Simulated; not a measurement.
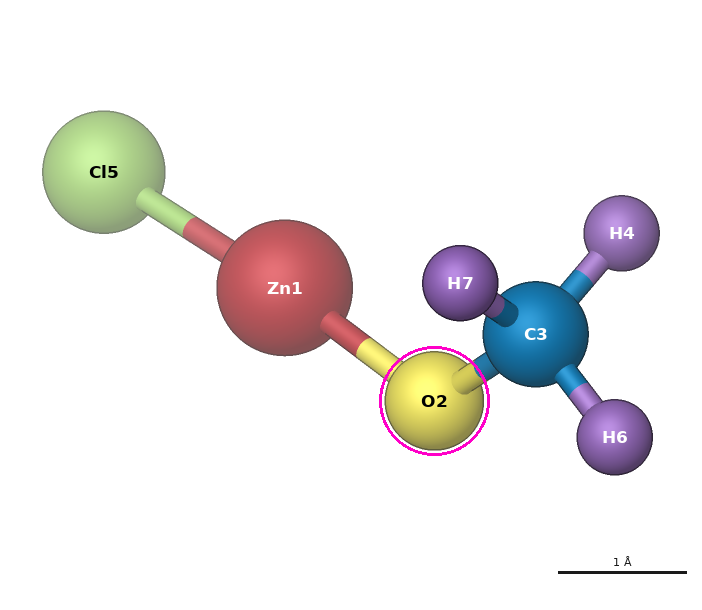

Orthographic view. Atoms fade into the background with distance from the viewer. The geometry was computed by an optimisation with PBE0-D4/def2-TZVP.

> Which atoms are bonded to the circled atom?

The circled atom is O2; it is bonded to Zn1, C3.

> Which two atoms are farthest apart in space?

Cl5 and H6, 5.79 Å.

> Of O2 and C3, which is nearer the viewer?

C3; the bond to O2 points away from the viewer, so it looks shorter than its 1.40 Å.

> Which atom is farthest from the viewer?

Cl5, 2.5 Å behind the mean position.

Timing: the PBE0-D4/def2-TZVP run behind this (7 atoms in its input) needed 54 s of wall time on 4 threads of Arm Neoverse V2. The host was shared with other jobs. The program was a development build.
